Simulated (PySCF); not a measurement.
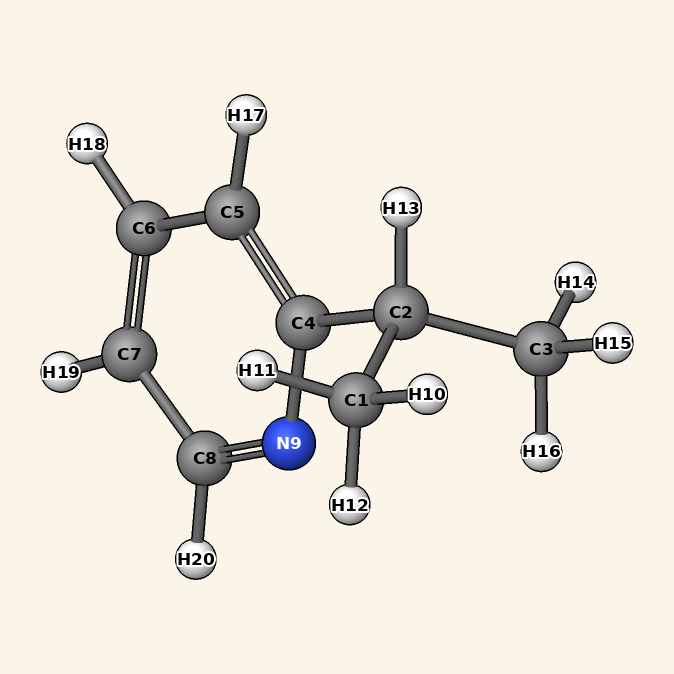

The questions are on isotropic NMR shieldings of the C atoms. The geometry was computed by an optimisation with PBE0-D3(BJ)/def2-SVP. No frequency run is at hand to confirm it as a minimum. Properties computed with GIAO WP04/pcSseg-1 NMR shielding, non-relativistic, gas phase (PySCF 2.14.0).

List the isotropic NMR shieldings of the C atoms.

```csv
atom,σ (ppm)
C1,146.6
C2,129.7
C3,146.6
C4,−1.9
C5,45.7
C6,31.5
C7,47.0
C8,17.0
```

Timing: the WP04/pcSseg-1 NMR shielding run behind this (20 atoms in its input) needed 28 s of wall time on one thread (processor not recorded).
